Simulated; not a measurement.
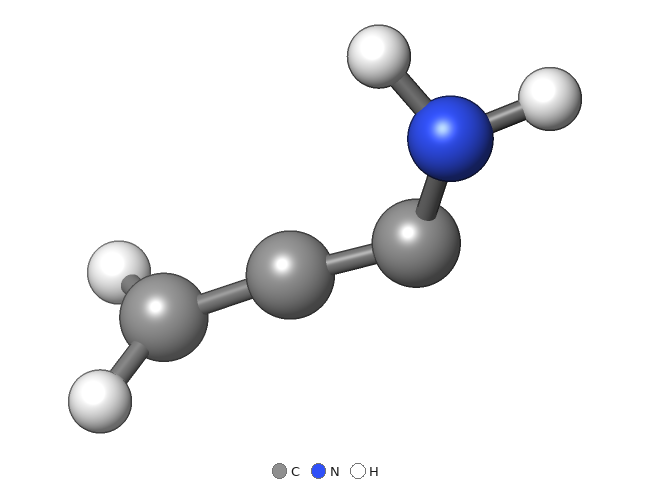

Source: calculation with the program.

A ball-and-stick model of a molecule.

State: charge −1, singlet.

Describe the molecule.

Formula C3H4N(-). Coordination: 1 C trigonal planar; 1 C linear; 1 C bent; 1 N trigonal pyramidal.

Timing: the PBE0-D4/def2-TZVPD relaxation behind this (8 atoms in its input) took 45 s of wall time on 2 threads of Arm Neoverse V2. The host was shared, so the time is rough. The program was a development build.
